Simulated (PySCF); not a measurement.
C₄H₂F₃O (SMILES F/[C]=C(/F)O/C=C\F) (doublet)

```yaml
atoms:
  - { symbol: F, position_ang: [2.3857, 2.1295, 0.6299] }
  - { symbol: C, position_ang: [2.3534, 1.1415, -0.2381] }
  - { symbol: C, position_ang: [1.5272, 0.1103, -0.2403] }
  - { symbol: F, position_ang: [1.7167, -0.8813, -1.1309] }
  - { symbol: O, position_ang: [0.3528, 0.0465, 0.4259] }
  - { symbol: C, position_ang: [-0.7370, -0.5143, -0.1597] }
  - { symbol: C, position_ang: [-1.9583, -0.3849, 0.3526] }
  - { symbol: F, position_ang: [-2.2135, 0.3219, 1.4539] }
  - { symbol: H, position_ang: [-0.5855, -1.1055, -1.0526] }
  - { symbol: H, position_ang: [-2.8325, -0.8591, -0.0633] }
```

Geometry: GFN2-xTB.

Method: UKS B3LYP, pcH-1 on C F H O, non-relativistic, mean-field spin-orbit, GIAO in PySCF.

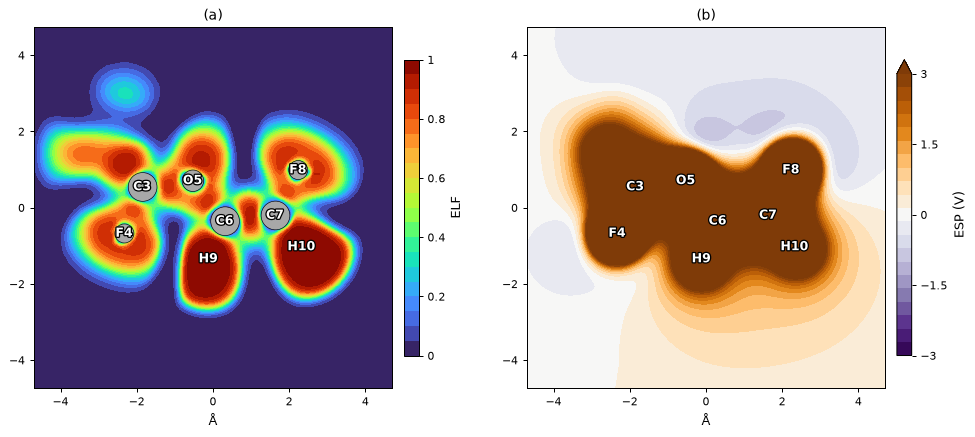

Figure 1. (a) ELF; (b) molecular electrostatic potential on the plane of atoms C6, C7 and H10. Grey discs cover the atomic cores in the ELF map.

**What does the map show?**

Atoms in the plane: C, F, O and H. C–F (1.33 Å): the ELF peaks at about 0.85 between the atoms (a shared but strongly polarised pair). C–C (1.33 Å): the ELF peaks at about 0.95 between the atoms; a multiple bond. C–O (1.35 Å): the ELF peaks at about 0.90 between the atoms (a polar covalent bond). C–H (1.08 Å): the ELF climbs to about 1 towards the hydrogen, as it does in any bond to H; a covalent bond by its length. The ELF also peaks beside F4, F8, O5 and C2, away from the bonds: non-bonding electrons, paired or unpaired. In this plane, outside the dense part of the molecule, the potential is most negative (−0.9 V) near O5.

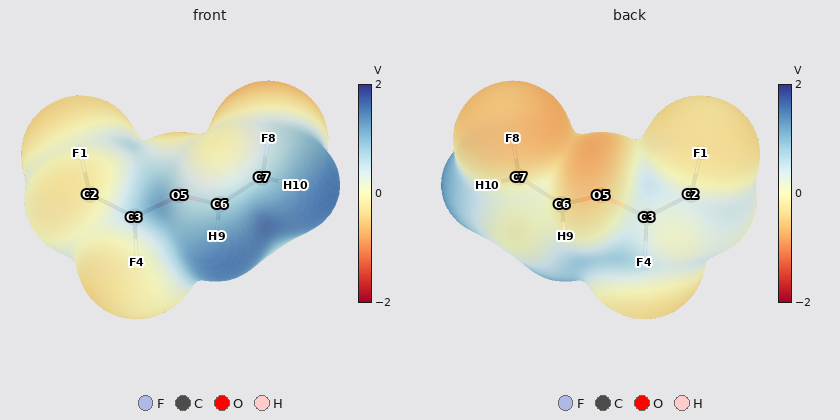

Figure 2. The electrostatic potential painted on the density surface at 0.002 e/bohr³, seen from the front and from behind; red is negative and blue positive.

**Where is the surface potential most negative and most positive?**

The most negative region (about −0.8 V) lies over O5 and F8, the most positive (about +1.6 V) over C6, C7, H9 and H10.

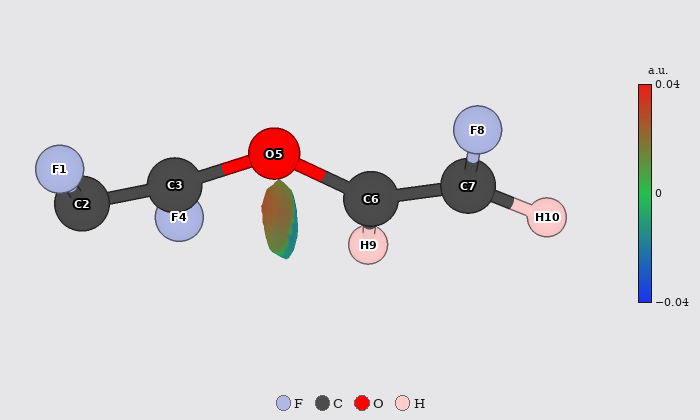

Figure 3. Non-covalent interaction (NCI) plot: the surface where the reduced density gradient is 0.6, for densities under 0.05 a.u., coloured by sign(λ₂)ρ; seen from one side.

**What holds or crowds the atoms apart from the covalent bonds?**

Between H9 and C6 on one side and F4 and C3 on the other: a weak contact, attractive (blue-green) on one side and crowded (olive to red) on the other.

Time and hardware: the PySCF run behind this (10 atoms in its input) took 42 s of wall time on one thread of Arm Neoverse V2, with a peak memory of 0.75 GiB. The host was shared, so the time is rough.
